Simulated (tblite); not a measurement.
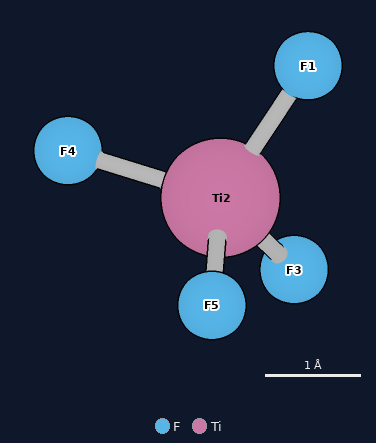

The starting structure (ball-and-stick view, seen at a tilt; atoms are numbered from 1 in the order of the input). Sticks mark near contacts. Bond lengths as drawn: F–Ti 1.74 Å.

**Geometry relaxation, with input and output: TiF$_{4}$**

- system: TiF$_{4}$, SMILES [F][Ti]([F])([F])[F]
- method: GFN2-xTB, R-SCC (tblite 0.8.0)

The geometry comes from this level: PBE0-D4/def2-TZVP.

Input (script.py):
```python
"""GFN2-xTB geometry optimisation"""
import json
import numpy as np
from tblite.interface import Calculator
from tblite.interface import symbols_to_numbers
from scipy.optimize import minimize

symbols = list(map(str, np.loadtxt("molecule.xyz", skiprows=2, usecols=0, dtype=str, ndmin=1)))
numbers = np.array(symbols_to_numbers(symbols))
positions = np.loadtxt("molecule.xyz", skiprows=2, usecols=(1, 2, 3), ndmin=2) / 0.529177210903

calculator = Calculator("GFN2-xTB", numbers, positions, charge=0, uhf=0)
calculator.set("verbosity", 0)
calculator.set("accuracy", 0.01)
last, frames, energies, grads = [None], [], [], []

def fun(x):
    calculator.update(x.reshape(-1, 3))
    last[0] = calculator.singlepoint(last[0])
    return float(last[0].get('energy')), last[0].get('gradient').ravel()

def show(x):
    e, g = fun(x)
    frames.append(x.reshape(-1, 3).tolist())
    energies.append(e)
    grads.append(g.reshape(-1, 3).tolist())
    print(f"{len(energies) - 1:4d} {e:16.9f} {np.abs(g).max():12.3e} {np.linalg.norm(g):12.3e}")

print("step      energy/Eh       max grad     grad norm")
show(positions.ravel())
opt = minimize(fun, positions.ravel(), jac=True, method="BFGS", callback=show, options={"gtol": 3e-05, "maxiter": 500})
print("converged:", opt.success, "-", opt.message)
fun(opt.x)
result = last[0]
final = opt.x.reshape(-1, 3)
print("final geometry (angstrom)")
for s, p in zip(symbols, final * 0.529177210903):
    print(f"{s:<2} {p[0]:12.6f} {p[1]:12.6f} {p[2]:12.6f}")
print(f"Energy: {result.get('energy'):.8f} Eh")
eps = np.atleast_2d(result.get("orbital-energies")) * 27.211386
occ = np.atleast_2d(result.get("orbital-occupations"))
filled = occ.sum(axis=0) if eps.shape[0] == 1 else occ[0]
homo = np.nonzero(filled > 0.5)[0].max()
print("  MO   occupation   energy/eV")
for i in range(max(0, homo - 4), min(eps.shape[1], homo + 5)):
    print(f"{i + 1:4d} {filled[i]:10.4f} {eps[0, i]:12.4f}")
mu = result.get("dipole") * 2.541746
print(f"Dipole moment: {np.linalg.norm(mu):.4f} D, components " + " ".join(f"{c:.4f}" for c in mu))
q = result.get("charges")
print("Charges:", " ".join(f"{s}{i + 1}={c:+.4f}" for i, (s, c) in enumerate(zip(symbols, q))))
out = {k: np.asarray(result.get(k)).tolist() for k in ("energy", "gradient", "charges", "dipole", "orbital-energies", "orbital-occupations")}
out.update(symbols=symbols, positions=(positions * 0.529177210903).tolist(), final=final.tolist(), frames=frames, step_energies=energies, grads=grads, success=bool(opt.success))
json.dump(out, open("results.json", "w"))
```

File molecule.xyz:
```
5
start geometry
F      0.175050    -0.756690     1.556510
Ti    -0.000010     0.000040     0.000020
F     -1.250130     1.207040     0.079520
F     -0.427660    -1.200750    -1.183680
F      1.502740     0.750380    -0.452370
```

Run on 1 thread of Intel Xeon @ 2.50GHz (Skylake/Cascade Lake), 128 GiB of memory available, shared host.

Launched with:
```bash
python script.py
```

Log:
```
step      energy/Eh       max grad     grad norm
   0    -20.915380555    1.550e-02    3.463e-02
   1    -20.916479196    1.286e-02    2.875e-02
   2    -20.918152980    6.397e-03    1.430e-02
   3    -20.918635401    9.007e-04    2.014e-03
   4    -20.918644315    5.272e-05    1.173e-04
   5    -20.918644346    4.965e-06    9.379e-06
converged: True - Optimization terminated successfully.
final geometry (angstrom)
F      0.170291    -0.736056     1.514067
Ti    -0.000010     0.000028     0.000014
F     -1.216029     1.174125     0.077336
F     -0.416027    -1.168017    -1.151406
F      1.461765     0.729941    -0.440011
Energy: -20.91864435 Eh
  MO   occupation   energy/eV
  12     2.0000     -14.9461
  13     2.0000     -14.9461
  14     2.0000     -14.8250
  15     2.0000     -14.8250
  16     2.0000     -14.8250
  17     0.0000      -9.0262
  18     0.0000      -9.0260
  19     0.0000      -7.4404
  20     0.0000      -7.4399
Dipole moment: 0.0004 D, components -0.0001 0.0003 0.0002
Charges: F1=-0.3636 Ti2=+1.4545 F3=-0.3636 F4=-0.3636 F5=-0.3636
```

Trajectory as extended XYZ (Å, eV, eV/Å), 6 frames, from step=0 to step=5:
```
5
Properties=species:S:1:pos:R:3:forces:R:3 step=0 energy=-569.13650
F     0.1751   -0.7567    1.5565   -0.0895   0.3874  -0.7968
Ti    0.0000    0.0000    0.0000   -0.0001  -0.0002  -0.0001
F    -1.2501    1.2070    0.0795    0.6401  -0.6179  -0.0409
F    -0.4277   -1.2007   -1.1837    0.2186   0.6146   0.6059
F     1.5027    0.7504   -0.4524   -0.7692  -0.3839   0.2319
5
Properties=species:S:1:pos:R:3:forces:R:3 step=1 energy=-569.16639
F     0.1741   -0.7527    1.5483   -0.0742   0.3216  -0.6615
Ti    0.0000    0.0000    0.0000    0.0000  -0.0002  -0.0001
F    -1.2435    1.2007    0.0791    0.5314  -0.5130  -0.0340
F    -0.4254   -1.1944   -1.1774    0.1814   0.5102   0.5030
F     1.4948    0.7464   -0.4500   -0.6386  -0.3186   0.1925
5
Properties=species:S:1:pos:R:3:forces:R:3 step=2 energy=-569.21194
F     0.1721   -0.7438    1.5300   -0.0368   0.1599  -0.3289
Ti    0.0000    0.0000    0.0000    0.0000  -0.0001  -0.0001
F    -1.2289    1.1865    0.0782    0.2643  -0.2551  -0.0170
F    -0.4204   -1.1803   -1.1636    0.0901   0.2536   0.2501
F     1.4772    0.7376   -0.4447   -0.3176  -0.1583   0.0959
5
Properties=species:S:1:pos:R:3:forces:R:3 step=3 energy=-569.22507
F     0.1701   -0.7350    1.5120    0.0054  -0.0225   0.0463
Ti    0.0000    0.0000    0.0000    0.0001  -0.0001  -0.0001
F    -1.2143    1.1725    0.0772   -0.0371   0.0359   0.0022
F    -0.4154   -1.1664   -1.1498   -0.0130  -0.0358  -0.0352
F     1.4597    0.7289   -0.4394    0.0447   0.0225  -0.0132
5
Properties=species:S:1:pos:R:3:forces:R:3 step=4 energy=-569.22531
F     0.1703   -0.7361    1.5142   -0.0002   0.0013  -0.0027
Ti    0.0000    0.0000    0.0000    0.0001  -0.0001  -0.0001
F    -1.2161    1.1742    0.0773    0.0023  -0.0021  -0.0003
F    -0.4161   -1.1681   -1.1515    0.0005   0.0020   0.0020
F     1.4619    0.7300   -0.4400   -0.0026  -0.0011   0.0010
5
Properties=species:S:1:pos:R:3:forces:R:3 step=5 energy=-569.22531
F     0.1703   -0.7361    1.5141    0.0001   0.0000   0.0000
Ti    0.0000    0.0000    0.0000    0.0000  -0.0001  -0.0001
F    -1.2160    1.1741    0.0773    0.0001   0.0000  -0.0002
F    -0.4160   -1.1680   -1.1514   -0.0003  -0.0001   0.0000
F     1.4618    0.7299   -0.4400   -0.0001   0.0002   0.0002
```

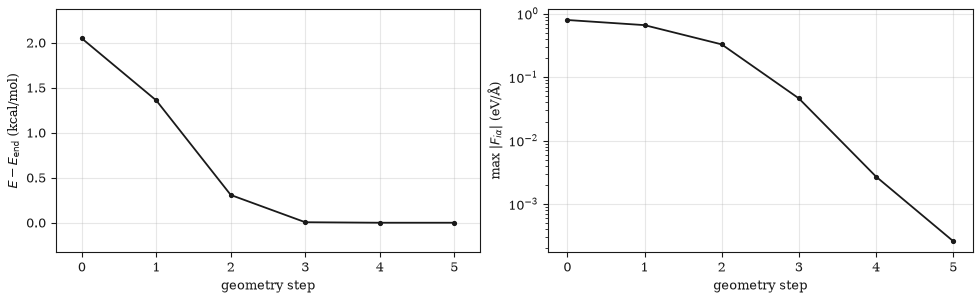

Progress of the relaxation, step by step (steps are counted from 0).

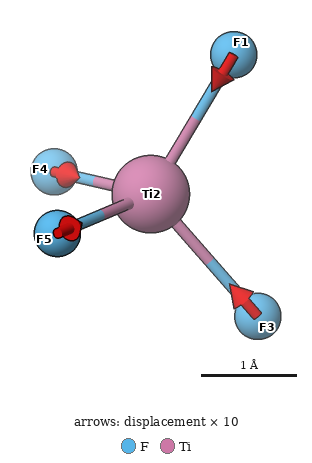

The starting structure with the displacements as red arrows, magnified 10 times (ball-and-stick view, seen at a tilt). The two geometries are laid on each other by the best rigid fit. The largest moves after the best rigid fit, 0.047 Å, are those of F1, F3, F4 and F5. Ti stays in place. Among the contacts that change: F1–Ti2 1.740 → 1.692 Å. Over 5 geometry steps the energy falls by 2.05 kcal/mol. The largest force component goes from 0.8 to 0.00026 eV/Å. (Atoms are counted from 1 in the order of the input.)

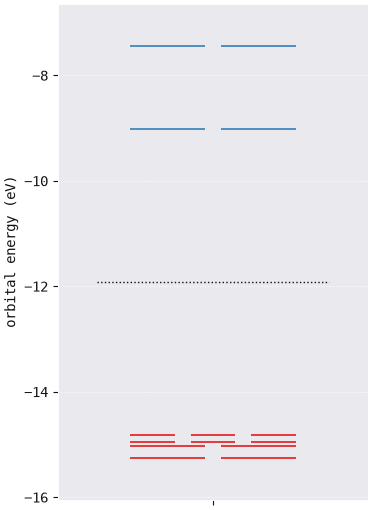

Orbital energies near the frontier; the dotted line parts filled from empty levels, and levels within 0.02 eV of each other stand side by side. Highest filled −14.83 eV, lowest empty −9.03 eV, 5.80 eV apart.

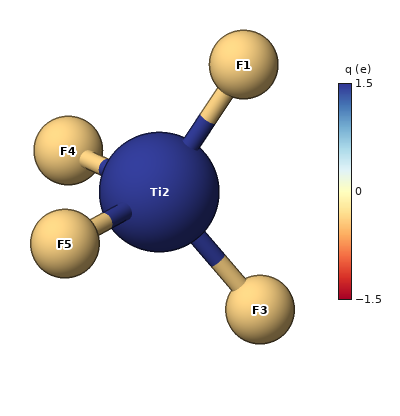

Mulliken charges, as the colour of each atom (ball-and-stick view, seen on its broad side; atoms are numbered from 1 in the order of the input). By element: F −0.36 and Ti +1.45 e.

Results in brief:

| quantity | value |
| --- | --- |
| outcome | converged |
| total energy | −20.918644 hartree |
| basis functions | 25 |
| largest force | 0.000 eV/Å |
| HOMO | −14.83 eV |
| LUMO | −9.03 eV |
| dipole moment | 0.00 D |
| wall time | 0.7 s |
| peak memory | 0.08 GiB |
